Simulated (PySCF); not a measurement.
# C₆H₁₀Ge: saddle-point search

The run: saddle-point search of C₆H₁₀Ge. Method and program: B3LYP-D3(BJ)/def2-SVP saddle search from the GFN2-xTB point and Hessian, gas phase (PySCF 2.14.0).

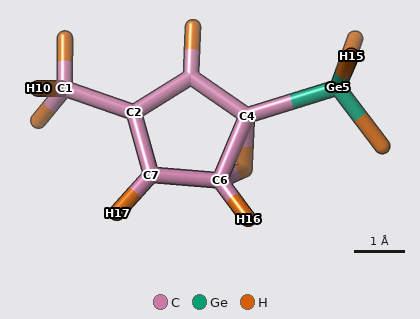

The starting structure (stick view, seen at a tilt; atoms are numbered from 1 in the order of the input). Sticks mark near contacts.

Summary:

| quantity | value |
| --- | --- |
| outcome | converged |
| total energy | −2311.222921 hartree |
| hardware | 1 CPU thread, shared host |
| wall time | 2.7 min |
| peak memory | 0.67 GiB |

Input:
```
{"job": {"xc": "B3LYP", "basis": "def2-SVP", "kind": "refine"}, "charge": 0, "multiplicity": 1}
C     -1.490245    -1.678627     1.630960
C     -0.522548    -0.821800     0.882133
C     -0.789591    -0.128501    -0.287901
C      0.363872     0.550999    -0.719608
Ge     0.505717     1.931406    -2.063114
C      1.413816     0.220784     0.304253
C      0.805326    -0.598155     1.250217
H     -2.452526    -1.698982     1.125102
H     -1.116930    -2.699292     1.712354
H     -1.635299    -1.295056     2.640449
H     -1.732129    -0.112403    -0.807156
H      1.322137    -0.292549    -0.871626
H     -0.344000     1.612190    -3.249040
H      1.929406     2.039743    -2.513166
H      0.086567     3.266902    -1.543228
H      2.369875     0.709581     0.388680
H      1.286551    -1.006238     2.120693
```

The first line tells a small driver script what to run in PySCF; the rest is the geometry in Å.

Launched with:
```bash
OMP_NUM_THREADS=1 python <driver script> task.json out
```

Log:
```
step      E/eV     max force
  0    -62891.43628   0.9462
  1    -62891.57475   0.1986
  2    -62891.57754   0.0798
  3    -62891.57823   0.0185
  4    -62891.57741   0.1959
  5    -62891.57882   0.0235
  6    -62891.57929   0.0503
  7    -62891.57907   0.0054
```

Trajectory as extended XYZ (Å, eV, eV/Å), 6 of the 8 frames kept, from step=0 to step=7:
```
17
Properties=species:S:1:pos:R:3:forces:R:3 step=0 energy=-62891.43628
C    -1.4902   -1.6786    1.6310    0.2150   0.1410  -0.2130
C    -0.5225   -0.8218    0.8821   -0.3510  -0.1810   0.5330
C    -0.7896   -0.1285   -0.2879   -0.0920   0.1300  -0.3830
C     0.3639    0.5510   -0.7196    0.3790   0.4620   0.0640
Ge    0.5057    1.9314   -2.0631    0.0050  -0.3830   0.3230
C     1.4138    0.2208    0.3043   -0.2570   0.5520  -0.0360
C     0.8053   -0.5982    1.2502    0.0760  -0.2090   0.1970
H    -2.4525   -1.6990    1.1251   -0.4200  -0.0750  -0.1190
H    -1.1169   -2.6993    1.7124    0.0450  -0.4300   0.0810
H    -1.6353   -1.2951    2.6404   -0.1120   0.0830   0.4230
H    -1.7321   -0.1124   -0.8072   -0.4540  -0.0890  -0.2930
H     1.3221   -0.2925   -0.8716    0.1900  -0.4550  -0.3990
H    -0.3440    1.6122   -3.2490   -0.5510  -0.2780  -0.6780
H     1.9294    2.0397   -2.5132    0.8540   0.0090  -0.2180
H     0.0866    3.2669   -1.5432   -0.2800   0.7950   0.4300
H     2.3699    0.7096    0.3887    0.4480   0.1920  -0.1310
H     1.2866   -1.0062    2.1207    0.3040  -0.2620   0.4170
17
Properties=species:S:1:pos:R:3:forces:R:3 step=1 energy=-62891.57475
C    -1.5008   -1.6874    1.6289   -0.0220  -0.0670   0.0580
C    -0.5305   -0.8077    0.9007   -0.0720  -0.0460   0.0760
C    -0.7823   -0.1345   -0.3023   -0.1380   0.0450  -0.1270
C     0.3756    0.5639   -0.7155    0.1580   0.0280  -0.0420
Ge    0.5123    1.9375   -2.0802    0.0120   0.0320  -0.0520
C     1.4082    0.2588    0.3250    0.0360   0.1120  -0.1600
C     0.8008   -0.5714    1.2808    0.0380  -0.0420   0.1390
H    -2.4953   -1.6520    1.1607   -0.0200  -0.0190   0.0280
H    -1.1653   -2.7391    1.6344   -0.0380   0.0220   0.0110
H    -1.6050   -1.3734    2.6817   -0.0170  -0.0360  -0.0330
H    -1.7184   -0.1675   -0.8584   -0.0400  -0.0130  -0.0310
H     1.3603   -0.3122   -0.8557   -0.0160   0.0170   0.0300
H    -0.4328    1.6028   -3.2502   -0.0030  -0.0110   0.0060
H     1.9687    1.9995   -2.5901   -0.0080  -0.0060   0.0050
H     0.1327    3.3157   -1.5025   -0.0040   0.0150   0.0160
H     2.3762    0.7518    0.3869    0.0740   0.0280  -0.0110
H     1.2959   -0.9847    2.1558    0.0610  -0.0580   0.0870
17
Properties=species:S:1:pos:R:3:forces:R:3 step=3 energy=-62891.57823
C    -1.5048   -1.6920    1.6268   -0.0030  -0.0090   0.0100
C    -0.5322   -0.8035    0.9040   -0.0010  -0.0040   0.0020
C    -0.7794   -0.1330   -0.3070    0.0060   0.0010   0.0010
C     0.3843    0.5652   -0.7172   -0.0050   0.0030   0.0020
Ge    0.5131    1.9402   -2.0849    0.0010  -0.0120   0.0070
C     1.4117    0.2676    0.3292    0.0000   0.0070   0.0040
C     0.8005   -0.5622    1.2912    0.0000  -0.0010   0.0010
H    -2.4978   -1.6658    1.1535    0.0050   0.0020   0.0070
H    -1.1660   -2.7421    1.6368   -0.0070   0.0150  -0.0050
H    -1.6234   -1.3819    2.6786    0.0060  -0.0070  -0.0160
H    -1.7114   -0.1739   -0.8716   -0.0030   0.0000  -0.0020
H     1.3661   -0.3120   -0.8439    0.0030  -0.0050  -0.0060
H    -0.4631    1.6117   -3.2295   -0.0090  -0.0030  -0.0090
H     1.9574    1.9850   -2.6260    0.0120  -0.0010  -0.0050
H     0.1625    3.3203   -1.4932   -0.0040   0.0130   0.0050
H     2.3840    0.7575    0.3874   -0.0010   0.0010   0.0010
H     1.2983   -0.9811    2.1660   -0.0010   0.0020   0.0020
17
Properties=species:S:1:pos:R:3:forces:R:3 step=4 energy=-62891.57741
C    -1.5038   -1.6930    1.6303   -0.0680  -0.0540   0.0440
C    -0.5341   -0.8021    0.9048   -0.0160   0.0040   0.0300
C    -0.7831   -0.1342   -0.3074    0.0040  -0.0170  -0.0170
C     0.3798    0.5644   -0.7195   -0.0100   0.0290   0.0340
Ge    0.5161    1.9358   -2.0903   -0.0090  -0.0010   0.0050
C     1.4078    0.2721    0.3294   -0.0370   0.0110   0.0280
C     0.7974   -0.5560    1.2937   -0.0130   0.0030  -0.0420
H    -2.5235   -1.5954    1.2133    0.1690  -0.0370   0.0920
H    -1.2070   -2.7588    1.5568   -0.0750   0.1680   0.0210
H    -1.5455   -1.4376    2.7073   -0.0130  -0.0710  -0.1730
H    -1.7153   -0.1794   -0.8732    0.0220   0.0030   0.0160
H     1.3630   -0.3081   -0.8408    0.0260  -0.0410  -0.0290
H    -0.4259    1.5851   -3.2587    0.0080   0.0070   0.0060
H     1.9754    1.9981   -2.5908   -0.0080   0.0050  -0.0070
H     0.1267    3.3143   -1.5140    0.0070  -0.0180  -0.0090
H     2.3776    0.7660    0.3888    0.0110   0.0060  -0.0080
H     1.2944   -0.9712    2.1704    0.0020   0.0020   0.0080
17
Properties=species:S:1:pos:R:3:forces:R:3 step=6 energy=-62891.57929
C    -1.5041   -1.6936    1.6259   -0.0200  -0.0270   0.0230
C    -0.5338   -0.8004    0.9061    0.0030   0.0010   0.0010
C    -0.7789   -0.1345   -0.3079    0.0030  -0.0020  -0.0010
C     0.3843    0.5653   -0.7168   -0.0050   0.0010   0.0020
Ge    0.5147    1.9348   -2.0898   -0.0010  -0.0050  -0.0010
C     1.4090    0.2745    0.3343   -0.0030   0.0020   0.0040
C     0.7967   -0.5535    1.2973   -0.0020   0.0000  -0.0030
H    -2.5153   -1.6133    1.1969    0.0350  -0.0030   0.0210
H    -1.1996   -2.7540    1.5679   -0.0180   0.0470  -0.0010
H    -1.5674   -1.4341    2.6967    0.0040  -0.0160  -0.0460
H    -1.7092   -0.1791   -0.8753    0.0010  -0.0010   0.0000
H     1.3688   -0.3093   -0.8376    0.0030  -0.0040  -0.0020
H    -0.4521    1.5958   -3.2404    0.0000   0.0000   0.0010
H     1.9633    1.9846   -2.6208    0.0010  -0.0010  -0.0010
H     0.1519    3.3162   -1.5069    0.0000   0.0040   0.0010
H     2.3795    0.7677    0.3942    0.0000   0.0020   0.0000
H     1.2921   -0.9670    2.1760   -0.0010   0.0020   0.0010
17
Properties=species:S:1:pos:R:3:forces:R:3 step=7 energy=-62891.57907
C    -1.5043   -1.6937    1.6259    0.0040   0.0020  -0.0020
C    -0.5334   -0.8017    0.9052    0.0000   0.0000   0.0020
C    -0.7790   -0.1347   -0.3080    0.0040  -0.0010   0.0020
C     0.3841    0.5653   -0.7168   -0.0010   0.0000   0.0010
Ge    0.5144    1.9364   -2.0883    0.0000  -0.0040   0.0020
C     1.4094    0.2733    0.3334   -0.0040  -0.0010   0.0030
C     0.7976   -0.5556    1.2958   -0.0020   0.0010  -0.0030
H    -2.5095   -1.6305    1.1835   -0.0020   0.0020   0.0020
H    -1.1891   -2.7503    1.5892   -0.0020   0.0000  -0.0050
H    -1.5846   -1.4184    2.6902    0.0030  -0.0030   0.0010
H    -1.7096   -0.1785   -0.8749    0.0000  -0.0010  -0.0010
H     1.3683   -0.3097   -0.8392    0.0010  -0.0010  -0.0010
H    -0.4581    1.6024   -3.2352   -0.0020  -0.0010  -0.0020
H     1.9609    1.9819   -2.6252    0.0020  -0.0010  -0.0020
H     0.1593    3.3183   -1.5020   -0.0010   0.0030   0.0010
H     2.3801    0.7660    0.3930    0.0010   0.0020   0.0010
H     1.2934   -0.9705    2.1736   -0.0010   0.0020   0.0020
```

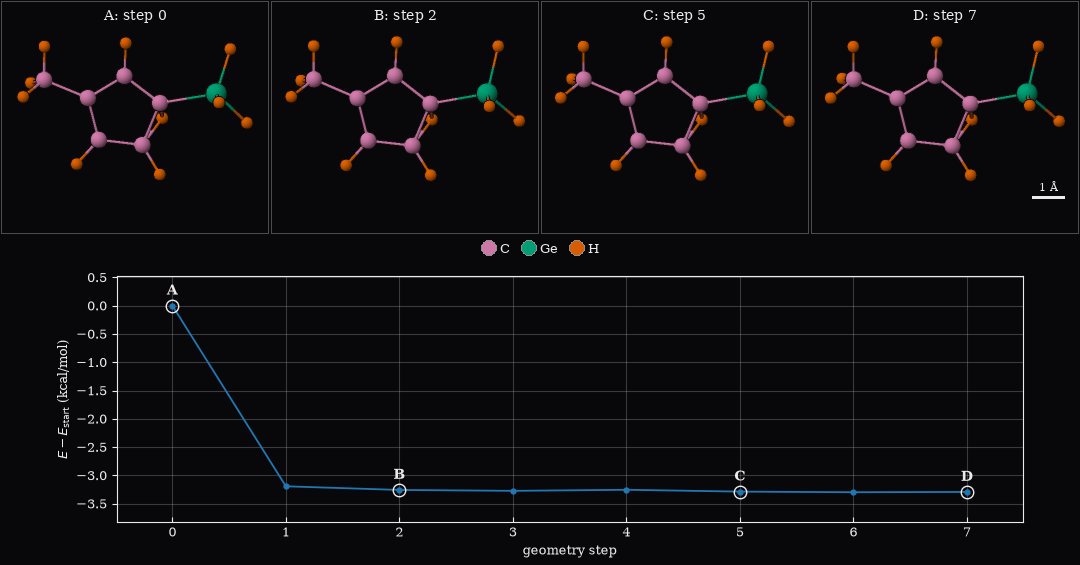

Frames of the saddle-point search (ball-and-stick view, seen at a tilt) above the curves, on which the letters mark them (steps are counted from 0).

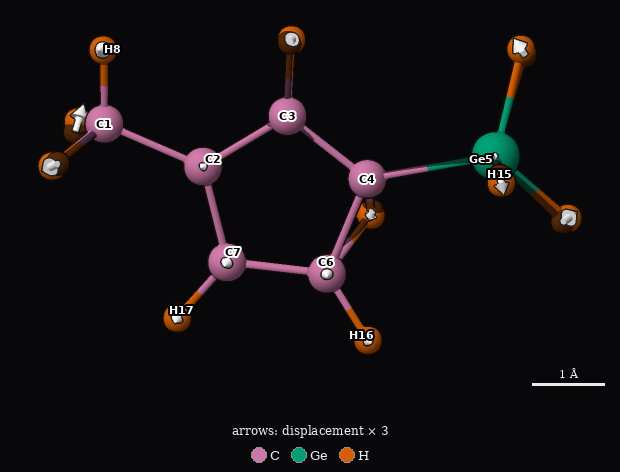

Start (faint) and end (solid) with the displacements as white arrows, magnified 3 times (ball-and-stick view, seen at a tilt). The two geometries are laid on each other by the best rigid fit. Over 7 geometry steps the energy falls by 3.29 kcal/mol. Largest force component: 0.85 eV/Å at the start, 0.005 eV/Å at the end. The largest move after the best rigid fit is that of H9, 0.15 Å. By element the largest moves are H 0.15 Å, C 0.06 Å, Ge 0.03 Å. Among the contacts that change: Ge5–H13 1.493 → 1.540 Å, Ge5–H14 1.497 → 1.544 Å, C4–H12 1.286 → 1.323 Å, C6–H12 1.286 → 1.310 Å. Among the angles that change: H12–C6–H16 108.4° → 106.1°, C4–H12–C6 71.5° → 69.3°. (Atoms are counted from 1 in the order of the input.)

Hardware: one thread of Arm Neoverse V1. The machine was shared with other jobs.
